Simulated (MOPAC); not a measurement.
# PM6-DH2 run of CH3ClF2STi (SMILES C[S][Ti]([F])([F])[Cl])

Aim: the adiabatic ionisation energy of CH3ClF2STi at PM6-DH2, from 2 runs. 

Program for the calculation: MOPAC 23.2.5.

1 further run of the same task is left out (set aside as unsound or not needed).

**1. The molecule**

CH3ClF2STi has 9 atoms, charge 0, and is taken as a singlet. As SMILES, `C[S][Ti]([F])([F])[Cl]`. All atoms were displaced at random from a relaxed shape. The run starts from this shape.

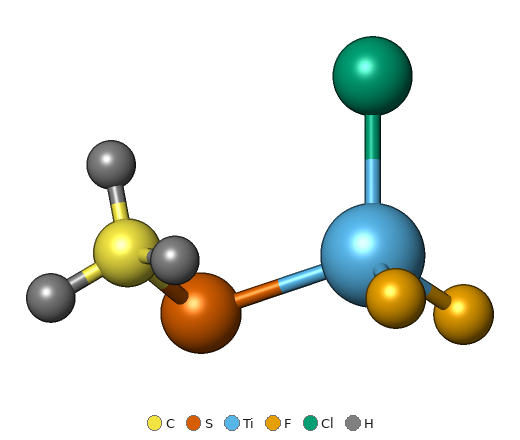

Viewed from a chosen angle; carbon yellow, sulfur orange, titanium blue, fluorine amber, chlorine teal, hydrogen grey.

**2. A geometry optimisation at PM6-DH2**

input.mop reads:

```
PM6-DH2 DISP GNORM=0.05 GRADIENTS SINGLET BONDS CYCLES=300 AUX(PRECISION=9) THREADS=1
PM6-DH2 optimise

C     -1.313980     0.446146     0.684237
S     -0.757627     0.597506    -1.042520
Ti     1.222281    -0.486221    -0.802803
F      0.875877    -2.027722    -0.079259
F      1.912799    -0.604180    -2.409598
Cl     2.446474     0.700208     0.540060
H     -2.388624     0.561796     0.675029
H     -1.059759    -0.537555     1.108662
H     -0.847005     1.226326     1.301557
```

Command:

```
$ mopac input.mop
```

input.out:

```text
MOPAC v23.2.5
PM6-DH2 CALCULATION RESULTS

 *  PM6-DH2    - CORRECT DISPERSION AND HYDROGEN BOND TERMS USING PM6-DH2
 *  SINGLET    - SPIN STATE DEFINED AS A SINGLET
 *  THREADS=1  - MULTI-THREADING NOT USED
 *  CYCLES=    - DO A MAXIMUM OF 300 STEPS
 *  GNORM      - EXIT WHEN GRADIENT NORM DROPS BELOW 0.050
 *  AUX        - OUTPUT AUXILIARY INFORMATION
 *  GRADIENTS  - ALL GRADIENTS TO BE PRINTED
 *  DISP       - PRINT DISPERSION AND HYDROGEN BOND ENERGIES
 *  BONDS      - FINAL BOND-ORDER MATRIX TO BE PRINTED
PM6-DH2 DISP GNORM=0.05 GRADIENTS SINGLET BONDS CYCLES=300 AUX(PRECISION=9) THREADS=1
 PM6-DH2 optimise

   ATOM   CHEMICAL          X               Y               Z
  NUMBER   SYMBOL      (ANGSTROMS)     (ANGSTROMS)     (ANGSTROMS)

     1       C         -1.31398000  *   0.44614600  *   0.68423700  *
     2       S         -0.75762700  *   0.59750600  *  -1.04252000  *
     3      Ti          1.22228100  *  -0.48622100  *  -0.80280300  *
     4       F          0.87587700  *  -2.02772200  *  -0.07925900  *
     5       F          1.91279900  *  -0.60418000  *  -2.40959800  *
     6      Cl          2.44647400  *   0.70020800  *   0.54006000  *
     7       H         -2.38862400  *   0.56179600  *   0.67502900  *
     8       H         -1.05975900  *  -0.53755500  *   1.10866200  *
     9       H         -0.84700500  *   1.22632600  *   1.30155700  *

          CARTESIAN COORDINATES

    NO.       ATOM           X           Y           Z

     1         C         -1.3140      0.4461      0.6842
     2         S         -0.7576      0.5975     -1.0425
     3        Ti          1.2223     -0.4862     -0.8028
     4         F          0.8759     -2.0277     -0.0793
     5         F          1.9128     -0.6042     -2.4096
     6        Cl          2.4465      0.7002      0.5401
     7         H         -2.3886      0.5618      0.6750
     8         H         -1.0598     -0.5376      1.1087
     9         H         -0.8470      1.2263      1.3016

           Empirical Formula: C H3 S Ti F2 Cl  =     9 atoms

      MOLECULAR POINT GROUP   :   C1

 SINGLET STATE CALCULATION

      RHF CALCULATION, NO. OF DOUBLY OCCUPIED LEVELS = 19

          Geometry optimization using EF

          *********************************************
          *                                           *
          *                 WARNING                   *
          *                                           *
          *********************************************

          Dispersion parameters missing for Titanium

          *********************************************
          *                                           *
          *              END OF WARNING               *
          *                                           *
          *********************************************

          DIAGONAL MATRIX USED AS START HESSIAN

 CYCLE:     1 TIME:   0.027 TIME LEFT:  2.00D  GRAD.:    61.940 HEAT: -231.6567
 CYCLE:     2 TIME:   0.008 TIME LEFT:  2.00D  GRAD.:    65.273 HEAT: -232.0600
 CYCLE:     3 TIME:   0.008 TIME LEFT:  2.00D  GRAD.:    19.734 HEAT: -234.4623
 CYCLE:     4 TIME:   0.020 TIME LEFT:  2.00D  GRAD.:     9.244 HEAT: -234.6305
 CYCLE:     5 TIME:   0.004 TIME LEFT:  2.00D  GRAD.:    12.216 HEAT: -234.7209
 CYCLE:     6 TIME:   0.008 TIME LEFT:  2.00D  GRAD.:    14.251 HEAT: -234.8688
 CYCLE:     7 TIME:   0.008 TIME LEFT:  2.00D  GRAD.:    19.705 HEAT: -235.0350
 CYCLE:     8 TIME:   0.008 TIME LEFT:  2.00D  GRAD.:    10.115 HEAT: -235.2590
 CYCLE:     9 TIME:   0.008 TIME LEFT:  2.00D  GRAD.:     8.278 HEAT: -235.3951
 CYCLE:    10 TIME:   0.008 TIME LEFT:  2.00D  GRAD.:     6.761 HEAT: -235.5273
 CYCLE:    11 TIME:   0.008 TIME LEFT:  2.00D  GRAD.:     5.778 HEAT: -235.6027
 CYCLE:    12 TIME:   0.008 TIME LEFT:  2.00D  GRAD.:     5.437 HEAT: -235.6693
 CYCLE:    13 TIME:   0.008 TIME LEFT:  2.00D  GRAD.:     5.905 HEAT: -235.7322
 CYCLE:    14 TIME:   0.008 TIME LEFT:  2.00D  GRAD.:     7.005 HEAT: -235.8118
 CYCLE:    15 TIME:   0.008 TIME LEFT:  2.00D  GRAD.:     9.888 HEAT: -235.9692
 CYCLE:    16 TIME:   0.004 TIME LEFT:  2.00D  GRAD.:    10.984 HEAT: -236.1620
 CYCLE:    17 TIME:   0.008 TIME LEFT:  2.00D  GRAD.:     9.642 HEAT: -236.7545
 CYCLE:    18 TIME:   0.008 TIME LEFT:  2.00D  GRAD.:     9.622 HEAT: -237.2275
 CYCLE:    19 TIME:   0.008 TIME LEFT:  2.00D  GRAD.:    11.650 HEAT: -237.7597
 CYCLE:    20 TIME:   0.008 TIME LEFT:  2.00D  GRAD.:    15.018 HEAT: -238.2490
 CYCLE:    21 TIME:   0.008 TIME LEFT:  2.00D  GRAD.:    14.068 HEAT: -238.5272
 CYCLE:    22 TIME:   0.008 TIME LEFT:  2.00D  GRAD.:    19.068 HEAT: -238.9579
 CYCLE:    23 TIME:   0.008 TIME LEFT:  2.00D  GRAD.:    12.810 HEAT: -239.4030
 CYCLE:    24 TIME:   0.012 TIME LEFT:  2.00D  GRAD.:    27.566 HEAT: -240.3157
 CYCLE:    25 TIME:   0.004 TIME LEFT:  2.00D  GRAD.:    16.523 HEAT: -240.8996
 CYCLE:    26 TIME:   0.008 TIME LEFT:  2.00D  GRAD.:    21.079 HEAT: -241.6847
 CYCLE:    27 TIME:   0.012 TIME LEFT:  2.00D  GRAD.:    22.726 HEAT: -242.5221
 CYCLE:    28 TIME:   0.008 TIME LEFT:  2.00D  GRAD.:    21.773 HEAT: -242.8663
 CYCLE:    29 TIME:   0.008 TIME LEFT:  2.00D  GRAD.:    20.636 HEAT: -243.3067
 CYCLE:    30 TIME:   0.008 TIME LEFT:  2.00D  GRAD.:    12.231 HEAT: -243.5957
 CYCLE:    31 TIME:   0.004 TIME LEFT:  2.00D  GRAD.:    10.111 HEAT: -243.8946
 CYCLE:    32 TIME:   0.008 TIME LEFT:  2.00D  GRAD.:    14.980 HEAT: -244.1488
 CYCLE:    33 TIME:   0.008 TIME LEFT:  2.00D  GRAD.:    10.187 HEAT: -244.3056
 CYCLE:    34 TIME:   0.008 TIME LEFT:  2.00D  GRAD.:     9.461 HEAT: -244.4566
 CYCLE:    35 TIME:   0.008 TIME LEFT:  2.00D  GRAD.:    14.371 HEAT: -244.7955
 CYCLE:    36 TIME:   0.008 TIME LEFT:  2.00D  GRAD.:     9.039 HEAT: -244.8995
 CYCLE:    37 TIME:   0.008 TIME LEFT:  2.00D  GRAD.:     3.452 HEAT: -244.9601
 CYCLE:    38 TIME:   0.008 TIME LEFT:  2.00D  GRAD.:     2.728 HEAT: -244.9746
 CYCLE:    39 TIME:   0.008 TIME LEFT:  2.00D  GRAD.:     2.962 HEAT: -244.9847
 CYCLE:    40 TIME:   0.004 TIME LEFT:  2.00D  GRAD.:     2.281 HEAT: -244.9906
 CYCLE:    41 TIME:   0.008 TIME LEFT:  2.00D  GRAD.:     1.679 HEAT: -244.9969
 CYCLE:    42 TIME:   0.008 TIME LEFT:  2.00D  GRAD.:     1.412 HEAT: -245.0025
 CYCLE:    43 TIME:   0.008 TIME LEFT:  2.00D  GRAD.:     2.346 HEAT: -245.0073
 CYCLE:    44 TIME:   0.008 TIME LEFT:  2.00D  GRAD.:     1.503 HEAT: -245.0204
 CYCLE:    45 TIME:   0.008 TIME LEFT:  2.00D  GRAD.:     1.364 HEAT: -245.0242
 CYCLE:    46 TIME:   0.008 TIME LEFT:  2.00D  GRAD.:     1.529 HEAT: -245.0384
 CYCLE:    47 TIME:   0.008 TIME LEFT:  2.00D  GRAD.:     0.848 HEAT: -245.0416
 CYCLE:    48 TIME:   0.008 TIME LEFT:  2.00D  GRAD.:     0.640 HEAT: -245.0435
 CYCLE:    49 TIME:   0.012 TIME LEFT:  2.00D  GRAD.:     0.616 HEAT: -245.0444
 CYCLE:    50 TIME:   0.008 TIME LEFT:  2.00D  GRAD.:     0.460 HEAT: -245.0454
 CYCLE:    51 TIME:   0.008 TIME LEFT:  2.00D  GRAD.:     0.394 HEAT: -245.0456
 CYCLE:    52 TIME:   0.008 TIME LEFT:  2.00D  GRAD.:     0.392 HEAT: -245.0460
 CYCLE:    53 TIME:   0.008 TIME LEFT:  2.00D  GRAD.:     0.523 HEAT: -245.0467
 CYCLE:    54 TIME:   0.016 TIME LEFT:  2.00D  GRAD.:     0.618 HEAT: -245.0475
 CYCLE:    55 TIME:   0.012 TIME LEFT:  2.00D  GRAD.:     0.632 HEAT: -245.0485
 CYCLE:    56 TIME:   0.012 TIME LEFT:  2.00D  GRAD.:     0.569 HEAT: -245.0492
 CYCLE:    57 TIME:   0.012 TIME LEFT:  2.00D  GRAD.:     0.732 HEAT: -245.0496
 CYCLE:    58 TIME:   0.012 TIME LEFT:  2.00D  GRAD.:     0.350 HEAT: -245.0510
 CYCLE:    59 TIME:   0.012 TIME LEFT:  2.00D  GRAD.:     0.288 HEAT: -245.0512
 CYCLE:    60 TIME:   0.012 TIME LEFT:  2.00D  GRAD.:     0.327 HEAT: -245.0514
 CYCLE:    61 TIME:   0.016 TIME LEFT:  2.00D  GRAD.:     0.201 HEAT: -245.0517
 CYCLE:    62 TIME:   0.008 TIME LEFT:  2.00D  GRAD.:     0.096 HEAT: -245.0517
 CYCLE:    63 TIME:   0.008 TIME LEFT:  2.00D  GRAD.:     0.091 HEAT: -245.0518
 CYCLE:    64 TIME:   0.008 TIME LEFT:  2.00D  GRAD.:     0.361 HEAT: -245.0491
 CYCLE:    65 TIME:   0.008 TIME LEFT:  2.00D  GRAD.:     0.070 HEAT: -245.0518
 CYCLE:    66 TIME:   0.008 TIME LEFT:  2.00D  GRAD.:     0.063 HEAT: -245.0518
 CYCLE:    67 TIME:   0.008 TIME LEFT:  2.00D  GRAD.:     0.045 HEAT: -245.0518

     GRADIENT =  0.04499 IS LESS THAN CUTOFF =  0.05000

 -------------------------------------------------------------------------------
 PM6-DH2 DISP GNORM=0.05 GRADIENTS SINGLET BONDS CYCLES=300 AUX(PRECISION=9) THREADS=1
 PM6-DH2 optimise

     GEOMETRY OPTIMISED USING EIGENVECTOR FOLLOWING (EF).
     SCF FIELD WAS ACHIEVED

                              PM6-DH2 CALCULATION

          FINAL HEAT OF FORMATION =       -245.05182 KCAL/MOL =   -1025.29681 KJ/MOL

          TOTAL ENERGY            =     -37099.81241 KCAL/MOL = ELECTRONIC ENERGY + CORE-CORE REPULSION
          ENERGY OF ATOMS         =      36855.44772 KCAL/MOL
                              SUM =       -244.36469 KCAL/MOL
          DISPERSION ENERGY       =         -0.68713 KCAL/MOL
                              SUM =       -245.05182 KCAL/MOL = FINAL HEAT OF FORMATION

          TOTAL ENERGY            =      -1608.80013 EV
          ELECTRONIC ENERGY       =      -4218.67333 EV
          CORE-CORE REPULSION     =       2609.87319 EV
          COSMO AREA              =        156.09 SQUARE ANGSTROMS
          COSMO VOLUME            =        148.37 CUBIC ANGSTROMS

          GRADIENT NORM           =          0.04499          =       0.01500 PER ATOM
          IONIZATION POTENTIAL    =          9.925331 EV
          HOMO LUMO ENERGIES (EV) =         -9.925 -2.279
          NO. OF FILLED LEVELS    =         19
          MOLECULAR WEIGHT        =        168.4445         POINT GROUP:  Cs

          MOLECULAR DIMENSIONS (Angstroms)

            Atom       Atom       Distance
            H     7   Cl     6     6.20113
            H     9    F     4     4.22106
            H     8    F     5     3.93785

          SCF CALCULATIONS        =         70

          WALL-CLOCK TIME         =      0.598 SECONDS
          COMPUTATION TIME        =      0.521 SECONDS

       FINAL  POINT  AND  DERIVATIVES

   PARAMETER     ATOM    TYPE            VALUE        GRADIENT
      1          1  C    CARTESIAN X    -2.221633     -0.005655  KCAL/ANGSTROM
      2          1  C    CARTESIAN Y     0.896718      0.005675  KCAL/ANGSTROM
      3          1  C    CARTESIAN Z     0.339758     -0.017408  KCAL/ANGSTROM
      4          2  S    CARTESIAN X    -0.640398     -0.001865  KCAL/ANGSTROM
      5          2  S    CARTESIAN Y     0.251465     -0.013416  KCAL/ANGSTROM
      6          2  S    CARTESIAN Z    -0.145583      0.023277  KCAL/ANGSTROM
      7          3 Ti    CARTESIAN X     1.330533     -0.004165  KCAL/ANGSTROM
      8          3 Ti    CARTESIAN Y    -0.486020      0.004506  KCAL/ANGSTROM
      9          3 Ti    CARTESIAN Z    -0.688155      0.006011  KCAL/ANGSTROM
     10          4  F    CARTESIAN X     1.411635      0.004825  KCAL/ANGSTROM
     11          4  F    CARTESIAN Y    -2.252245      0.009477  KCAL/ANGSTROM
     12          4  F    CARTESIAN Z    -0.313742     -0.007007  KCAL/ANGSTROM
     13          5  F    CARTESIAN X     1.611780     -0.004310  KCAL/ANGSTROM
     14          5  F    CARTESIAN Y    -0.150703     -0.004459  KCAL/ANGSTROM
     15          5  F    CARTESIAN Z    -2.441690     -0.008811  KCAL/ANGSTROM
     16          6 Cl    CARTESIAN X     3.145849     -0.006863  KCAL/ANGSTROM
     17          6 Cl    CARTESIAN Y     0.283618      0.001639  KCAL/ANGSTROM
     18          6 Cl    CARTESIAN Z     0.243350      0.009397  KCAL/ANGSTROM
     19          7  H    CARTESIAN X    -3.032553      0.001996  KCAL/ANGSTROM
     20          7  H    CARTESIAN Y     0.451301      0.003790  KCAL/ANGSTROM
     21          7  H    CARTESIAN Z    -0.259897      0.001169  KCAL/ANGSTROM
     22          8  H    CARTESIAN X    -2.435037      0.016388  KCAL/ANGSTROM
     23          8  H    CARTESIAN Y     0.681609     -0.008667  KCAL/ANGSTROM
     24          8  H    CARTESIAN Z     1.399335      0.001871  KCAL/ANGSTROM
     25          9  H    CARTESIAN X    -2.268978     -0.000341  KCAL/ANGSTROM
     26          9  H    CARTESIAN Y     1.989215      0.001452  KCAL/ANGSTROM
     27          9  H    CARTESIAN Z     0.203074     -0.008503  KCAL/ANGSTROM

   ATOM   CHEMICAL          X               Y               Z
  NUMBER   SYMBOL      (ANGSTROMS)     (ANGSTROMS)     (ANGSTROMS)

     1       C         -2.22163280  *   0.89671794  *   0.33975751  *
     2       S         -0.64039836  *   0.25146485  *  -0.14558340  *
     3      Ti          1.33053322  *  -0.48601953  *  -0.68815521  *
     4       F          1.41163538  *  -2.25224493  *  -0.31374175  *
     5       F          1.61178050  *  -0.15070289  *  -2.44168970  *
     6      Cl          3.14584857  *   0.28361753  *   0.24335010  *
     7       H         -3.03255295  *   0.45130129  *  -0.25989719  *
     8       H         -2.43503725  *   0.68160897  *   1.39933521  *
     9       H         -2.26897797  *   1.98921517  *   0.20307430  *

                             CARTESIAN COORDINATES

   1    C       -2.221632797     0.896717937     0.339757511
   2    S       -0.640398359     0.251464849    -0.145583399
   3   Ti        1.330533223    -0.486019532    -0.688155209
   4    F        1.411635378    -2.252244926    -0.313741752
   5    F        1.611780497    -0.150702889    -2.441689703
   6   Cl        3.145848571     0.283617528     0.243350104
   7    H       -3.032552954     0.451301294    -0.259897195
   8    H       -2.435037251     0.681608973     1.399335207
   9    H       -2.268977971     1.989215167     0.203074295

           Empirical Formula: C H3 S Ti F2 Cl  =     9 atoms

      MOLECULAR POINT GROUP   :   Cs

                  EIGENVALUES
 -40.14284 -39.20812 -30.46350 -26.28124 -24.06635 -15.87184 -15.68915 -15.54819
 -15.48575 -15.37468 -15.23079 -14.99375 -14.38714 -14.04414 -12.84950 -12.46459
 -12.07658  -9.95453  -9.92533  -2.27852  -2.00939  -1.55509  -1.36458  -0.95303
  -0.75332   0.31830   1.54684   1.58863   2.03796   2.03839   2.63347   3.74165
   4.37054   4.37512   4.77806   5.03764   5.21576  88.56021  88.69970  88.73518
  89.07282  89.07319

              NET ATOMIC CHARGES AND DIPOLE CONTRIBUTIONS

  ATOM NO.   TYPE          CHARGE      No. of ELECS.   s-Pop       p-Pop       d-Pop
    1          C          -0.519831        4.5198     1.10165     3.41818
    2          S          -0.126948        6.1269     1.82360     4.17164     0.13171
    3         Ti           1.019453        2.9805     0.01465     0.62624     2.33966
    4          F          -0.389718        7.3897     1.93065     5.45907
    5          F          -0.389735        7.3897     1.93065     5.45908
    6         Cl          -0.184117        7.1841     1.99163     5.19138     0.00111
    7          H           0.197699        0.8023     0.80230
    8          H           0.196612        0.8034     0.80339
    9          H           0.196585        0.8034     0.80342
 DIPOLE           X         Y         Z       TOTAL
 POINT-CHG.    -3.311     2.426     2.080     4.601
 HYBRID        -1.154     0.022    -0.088     1.158
 SUM           -4.465     2.448     1.992     5.468

          ATOMIC ORBITAL ELECTRON POPULATIONS

     Atom    s        px        py        pz      x^2-y^2     xz        z^2       yz        xy
    1  C   1.10165   1.03414   1.18538   1.19866
    2  S   1.82360   1.11393   1.51260   1.54511   0.03294   0.04069   0.01341   0.00753   0.03715
    3 Ti   0.01465   0.22536   0.19988   0.20100   0.47369   0.52081   0.42611   0.42207   0.49697
    4  F   1.93065   1.83060   1.81195   1.81652
    5  F   1.93065   1.82608   1.81871   1.81428
    6 Cl   1.99163   1.67825   1.75758   1.75554   0.00026   0.00023   0.00027   0.00010   0.00027
    7  H   0.80230
    8  H   0.80339
    9  H   0.80342

          BONDING CONTRIBUTION OF EACH M.O.

  0.3352  0.2533  1.0211  0.0706  1.6053  0.8637  0.9070  1.0046  1.7246  1.4116
  0.7817  0.6695  0.4705  1.9508  0.9036  0.9061  0.6140  1.0271  1.0804 -0.1337
 -1.2417 -1.6432 -1.6105 -1.4494 -1.4246 -1.2646 -0.1141 -0.1184 -0.0047 -0.0039
 -0.6384 -0.8180 -1.9029 -1.9010 -0.7685 -0.6801 -1.8797 -0.0005 -0.0011 -0.0011
 -0.0002 -0.0001

            (VALENCIES)   BOND ORDERS

     1  C     (3.889)     2  S 1.002     8  H 0.949     9  H 0.948     7  H 0.947     3 Ti 0.038

     2  S     (2.539)     3 Ti 1.390     1  C 1.002     6 Cl 0.049     4  F 0.040     5  F 0.040

     3 Ti     (4.687)     2  S 1.390     6 Cl 1.277     4  F 0.985     5  F 0.985     1  C 0.038

     4  F     (1.097)     3 Ti 0.985     2  S 0.040     6 Cl 0.040     5  F 0.031

     5  F     (1.097)     3 Ti 0.985     2  S 0.040     6 Cl 0.040     4  F 0.031

     6 Cl     (1.408)     3 Ti 1.277     2  S 0.049     4  F 0.040     5  F 0.040

     7  H     (0.961)     1  C 0.947

     8  H     (0.961)     1  C 0.949

     9  H     (0.961)     1  C 0.948

 *                    *
 * JOB ENDED NORMALLY *
 *                    *

 TOTAL JOB TIME:             0.60 SECONDS

 == MOPAC DONE ==
```

Wall time 0.62 s (1 thread of Intel Xeon Platinum 8259CL at 2.50GHz (Skylake/Cascade Lake), shared host).

The path in brief:

```
step  energy from the first frame kept (eV)  largest force (eV/Å)
   0                                 0.0000                1.7011
   3                                -0.1290                0.2116
   6                                -0.1465                0.5299
   9                                -0.1678                0.1572
  12                                -0.1767                0.1431
  15                                -0.1954                0.2305
  18                                -0.2646                0.3256
  21                                -0.3166                0.4741
  24                                -0.4008                0.3707
  27                                -0.4861                0.4246
  30                                -0.5307                0.2298
  33                                -0.5551                0.1978
  36                                -0.5769                0.0662
  39                                -0.5782                0.0657
  42                                -0.5789                0.0567
  45                                -0.5803                0.0377
  48                                -0.5805                0.0139
  51                                -0.5806                0.0083
  54                                -0.5807                0.0152
  57                                -0.5808                0.0086
  60                                -0.5809                0.0039
  63                                -0.5807                0.0080
  66                                -0.5809                0.0012
```

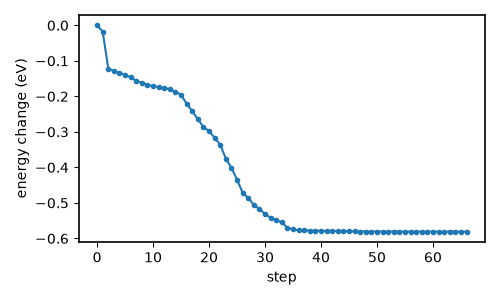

Energy along the run.

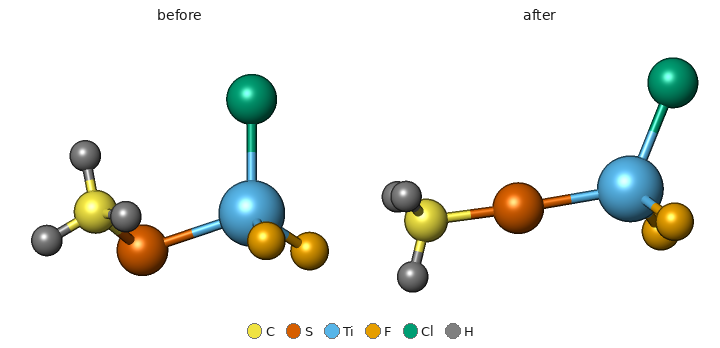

Before and after, at one scale.

After the run. Bond lengths: C1–S2 1.775 Å, S2–Ti3 2.173 Å, Ti3–F4 1.807 Å, Ti3–F5 1.807 Å, Ti3–Cl6 2.181 Å, C1–H7 1.103 Å, C1–H8 1.102 Å, C1–H9 1.102 Å. Some angles: C1–S2–Ti3 177.9°, S2–Ti3–F4 108.7°, S2–Ti3–F5 108.7°, S2–Ti3–Cl6 121.9°, F4–Ti3–F5 112.0°, F4–Ti3–Cl6 102.7°, F5–Ti3–Cl6 102.7°, S2–C1–H7 111.1°, S2–C1–H8 111.4°, S2–C1–H9 111.4°.

[end of part 1 of 2]
